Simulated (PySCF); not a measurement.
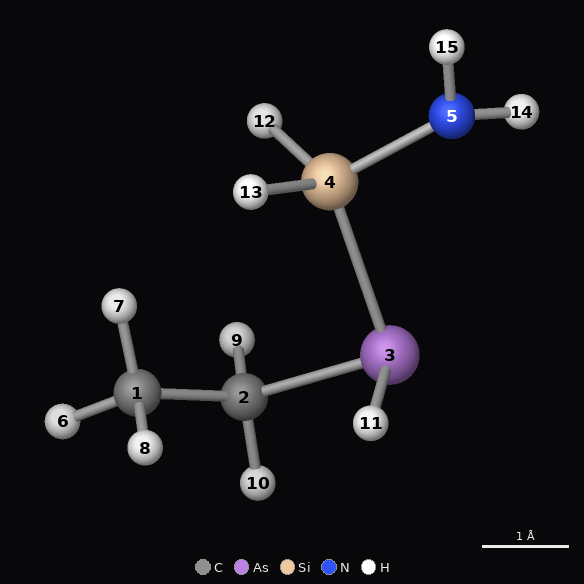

Numbered structure. Computed geometry: PBE0-D3(BJ)/def2-SVP optimisation. No frequency run is at hand to confirm it as a minimum.

Which atoms are bonded, and how long are the bonds?

```tsv
bond	length (Å)	order
C1–C2	1.518	single
C1–H6	1.103	single
C1–H7	1.102	single
C1–H8	1.101	single
C2–As3	1.986	single
C2–H9	1.102	single
C2–H10	1.102	single
As3–Si4	2.364	single
As3–H11	1.526	single
Si4–N5	1.731	single
Si4–H12	1.508	single
Si4–H13	1.496	single
N5–H14	1.014	single
N5–H15	1.014	single
```

Cost: the PBE0-D3(BJ)/def2-SVP geometry optimisation behind this (15 atoms in its input) needed 60 s of wall time on one thread (processor not recorded).
